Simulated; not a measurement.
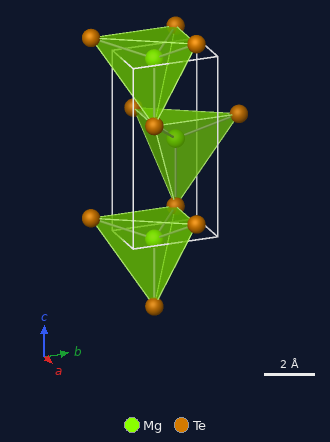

The input geometry (polyhedral view of the cell of the calculation, seen slightly off an axis; polyhedra are completed across the faces of the cell). An atom can appear more than once, as a periodic image.

MgTe: single-point calculation

- system: MgTe (P6₃mc, 4 atoms in the cell)
- method: DFT PBE, scalar-relativistic, plane waves, PAW, no spin polarisation

## Input
```yaml
crystal:
  lattice:
    - [4.5317478163, 0.0, 0.0]
    - [-2.2658739082, 3.9246087325, 0.0]
    - [0.0, 0.0, 7.4219566154]
  atoms:
    - { symbol: Mg, position: [0.6666666667, 0.3333333333, 0.0] }
    - { symbol: Mg, position: [0.3333333333, 0.6666666667, 0.5] }
    - { symbol: Te, position: [0.6666666667, 0.3333333333, 0.6252] }
    - { symbol: Te, position: [0.3333333333, 0.6666666667, 0.1252] }
basis:
  ecutwfc: 420
  ecutrho_ratio: 4
kpoints:
  mp_grid: { grid: [6, 6, 4] }
hamiltonian:
  xc: pbe
scf:
  occupations: { method: gaussian, width: 0.05 }
output:
  forces: true
  stress: true
  eigenvalues: true
```

Hardware: 4 threads of Arm Neoverse V2, 24 GiB of memory available, shared host.

Command:
```bash
dft run input.yaml --threads 4 --pin off --max-ram 8192MiB --backend cpu --events-out ev --progress --plain --runs-dir out
```

## What the program printed
```
Engine: dft, aarch64-unknown-linux-gnu
Pseudopotentials: kind: paw
Pseudopotential: Mg, paw, valence charge 10, recommended cutoff 420 eV (normal), Mg.paw
Pseudopotential: Te, paw, valence charge 16, recommended cutoff 420 eV (normal), Te.paw
Functional definition: PBE
  parameter kappa = 0.804
  parameter beta = 0.06672455060314922
  exchange = pbe_x(kappa = kappa, mu = beta*pi^2/3)
  correlation = pbe_c(beta = beta)
Crystal: 4 atoms, lattice volume = 132.002 Å³
Basis set: ecut = 420 eV, 2587 PW (Γ), exchange–correlation on 64×64×100 points (8 copies of the dense FFT grid, shifted against one another)
Bands: 32, of which v1, the nominal top of the filled ones, is band 26 counted from 1 (25 counted from 0)
Symmetry: 12 space group operations
Space group: P63mc (ITA 186), of the structure as read, at distance tolerance 5.1e-5 Å
k-points: 21 of 144 (time reversal used)
Non-local potential: Mg, projectors of the file, l = 0: 3, l = 1: 2, l = 2: 1
Non-local potential: Te, projectors of the file, l = 0: 2, l = 1: 2, l = 2: 2, l = 3: 2
PAW form: soft (Blöchl's): semilocal exchange-correlation on the pseudo side does not see the compensation charge
PAW one-centre angular grid: Mg, 110 points (default); XC on 64 Gauss nodes
PAW one-centre angular grid: Te, 590 points (default); XC on 64 Gauss nodes
Initial density: superposition of atomic densities (neutral atoms: chi_scale 0, normalization atom), corrected by the library's trained network
Initial wavefunctions: pseudopotential atomic-orbital guess
Functional: x = pbe(κ = 0.804, μ = 0.2195149727645171), c = pbe(β = 0.06672455060314922)
SCF iter   1: F=—  HF=-17811.022460 eV  |F-HF|=—  |Δ(HF+E_count)|=         —  Δρ=7.93e-4  dr2=1.61e-3  ethr=1.77e-3  ⟨swp⟩=7.8  Hψ=3139  notcnv=0
preconditioner: auto → Resta (q_TF=auto, 2.336 Å⁻¹)  ε∞=3.2  [insulator: Δε(μ)=2.551 eV  Ē_g=8.643 eV  σ=0.050 eV  W_gap=1.00  n_scr=34 (ndim 8)  ℏωp=12.9 eV  f_vac=0.102  D(μ)=0.00/eV (n_scr^D=0)  ε∞_Penn≈3.2]
SCF iter   2: F=—  HF=-17811.020419 eV  |F-HF|=—  |Δ(HF+E_count)|=   2.04e-3  Δρ=4.97e-4  dr2=7.20e-4  ethr=3.09e-6  ⟨swp⟩=2.8  Hψ=1365  notcnv=0  defer=2
SCF iter   3: F=—  HF=-17811.020360 eV  |F-HF|=—  |Δ(HF+E_count)|=   5.89e-5  Δρ=2.47e-4  dr2=7.46e-5  ethr=1.39e-6  ⟨swp⟩=2.9  Hψ=1107  notcnv=0  defer=1
automatic band count: iteration 3 solves 31 bands in place of 32: the levels show a gap, and the empty bands left out lie too high to hold charge; the band table lists the bands solved (type scf.n_extra_bands for more)
SCF iter   4: F=—  HF=-17811.020323 eV  |F-HF|=—  |Δ(HF+E_count)|=   3.75e-5  Δρ=1.00e-4  dr2=1.58e-5  ethr=1.44e-7  ⟨swp⟩=2.0  Hψ=1143  notcnv=0  defer=1
SCF iter   5: F=—  HF=-17811.020322 eV  |F-HF|=—  |Δ(HF+E_count)|=   9.85e-7  Δρ=1.80e-5  dr2=7.35e-7  ethr=3.04e-8  ⟨swp⟩=2.0  Hψ=1141  notcnv=0  defer=1
SCF iter   6: F=-17811.020323 eV  HF=-17811.020323 eV  |F-HF|=1.73e-9  |Δ(HF+E_count)|=   8.64e-7  Δρ=6.02e-6  dr2=8.75e-8  ethr=1.92e-10  ⟨swp⟩=6.3  Hψ=3267  notcnv=0
SCF 1 converged in 6 iterations: F = -17811.020323 eV  dr2 = 8.75e-8
  greatest PAW one-centre occupation: 1.000 electrons in one spin orbital (limit 2), on the Mg atom at site 1 (counted from 0), in its partial waves of l = 0
```

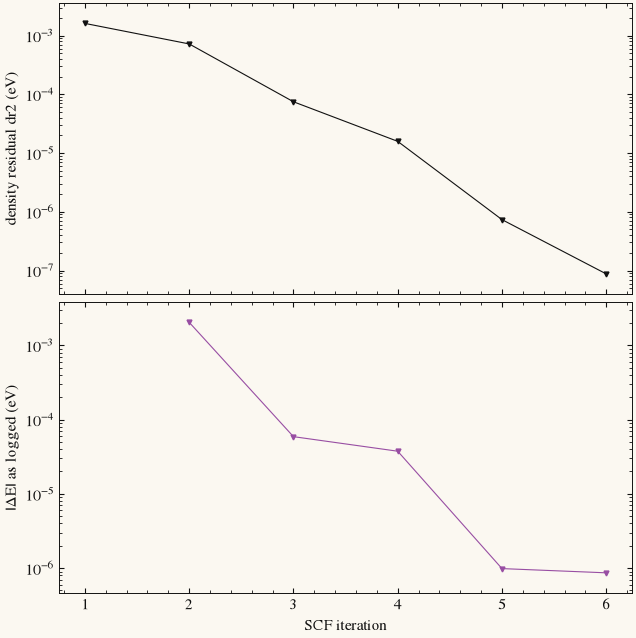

Convergence of the self-consistent field: density residual dr2 and size of the energy change against the SCF iteration. The residual falls at every step.

```
SCF converged after 6 iterations
Free energy (F): -17811.020323 eV
Harris-Foulkes:  -17811.020323 eV  (|F-HF|=1.73e-9)
Internal energy: -17811.020323 eV  (E = F + TS)
E sigma→0 (E₀):  -17811.020323 eV
Fermi energy:    5.832811 eV
--- Per-component energies (eV) ---
  E_band       = -1325.142659
  E_kinetic    = 513.542571
  E_local      = -6580.218203  (includes V_loc(G=0)·N_el)
  E_nonlocal   = -428.132759
  E_hartree    = 3136.349639
  E_xc         = -306.917939
  E_vxc        = -283.613972  (∫ρ·V_xc dr)
  E_paw        = -9911.449875  (= ΣΔE_a)
  E_vpaw       = -819.413242  (= ΣTr[D̂ρ^β])
  E_aug_tail   = -0.000400  (compensation charges beyond the density's cutoff)
  E_ewald      = -4234.193356
  E_smearing   = -0.000000  (= −TS)
  E_closure    = 0.000000  (closes the sum)
  Σ components = -17811.020323   (vs F -17811.020323, Δ=0.00e0)
--- Forces (eV/Å), atoms counted from 1 ---
  atom   1  Mg     0.00000000    -0.00000000     0.00977924
  atom   2  Mg     0.00000000     0.00000000     0.00977924
  atom   3  Te     0.00000000     0.00000000    -0.00973121
  atom   4  Te    -0.00000000    -0.00000000    -0.00973121
  max |Σ_I F_I| component: 9.61e-5 eV/Å
--- Stress (GPa, compression-positive) ---
        1.692607       0.000000       0.000000
        0.000000       1.692607       0.000000
        0.000000       0.000000       1.526729
  P = ⅓ Tr σ = 1.6373 GPa (16.373 kbar)
--- Band table (eV; the first three rows and the last of 21) ---
  k-point 0: bands = ["-70.5214", "-70.5214", "-37.2762", "-37.2761", "-37.2758", "-37.2758", "-37.2758", "-37.2758", "-30.5599", "-30.5596", "-30.5579", "-30.5579", "-30.5578", "-30.5578", "-30.5499", "-30.5499", "-30.5495", "-30.5495", "-5.7469", "-5.1240", "1.2223", "4.0701", "4.0701", "4.5161", "4.5521", "4.5521", "7.1129", "7.6232", "9.8921", "9.8921", "10.2015"]
  k-point 1: bands = ["-70.5214", "-70.5214", "-37.2762", "-37.2761", "-37.2758", "-37.2758", "-37.2758", "-37.2758", "-30.5599", "-30.5597", "-30.5579", "-30.5579", "-30.5578", "-30.5578", "-30.5498", "-30.5498", "-30.5496", "-30.5496", "-5.6682", "-5.2306", "1.5683", "3.7189", "4.1344", "4.1344", "4.4745", "4.4745", "7.7759", "7.8169", "9.9240", "9.9240", "9.9811"]
  k-point 2: bands = ["-70.5214", "-70.5214", "-37.2762", "-37.2762", "-37.2758", "-37.2758", "-37.2758", "-37.2758", "-30.5598", "-30.5598", "-30.5579", "-30.5579", "-30.5579", "-30.5579", "-30.5497", "-30.5497", "-30.5497", "-30.5497", "-5.4630", "-5.4630", "2.4929", "2.4929", "4.2979", "4.2979", "4.2979", "4.2979", "8.1081", "8.1081", "10.1451", "10.1451", "10.1451"]
  k-point 20: bands = ["-70.5214", "-70.5214", "-37.2761", "-37.2761", "-37.2759", "-37.2759", "-37.2759", "-37.2759", "-30.5595", "-30.5595", "-30.5580", "-30.5580", "-30.5578", "-30.5578", "-30.5496", "-30.5496", "-30.5496", "-30.5496", "-4.9604", "-4.9604", "1.5525", "1.5525", "2.5669", "2.5669", "3.8912", "3.8912", "8.4525", "8.4525", "9.6764", "9.6764", "11.2661"]
```

## Summary

```json
{"quantity": "outcome", "value": "converged"}
{"quantity": "space group (tolerance 0.01 Å)", "value": "P6₃mc (186)"}
{"quantity": "electrons treated", "value": "52"}
{"quantity": "free energy", "value": "−17811.0203 eV"}
{"quantity": "Fermi energy", "value": "5.833 eV"}
{"quantity": "gap on the k-point mesh", "value": "2.56 eV"}
{"quantity": "pressure", "value": "1.64 GPa"}
{"quantity": "largest force (length of the vector)", "value": "0.010 eV/Å"}
{"quantity": "wall time", "value": "1.7 s (CPU time 6.4 s)"}
{"quantity": "peak memory", "value": "0.33 GiB"}
```
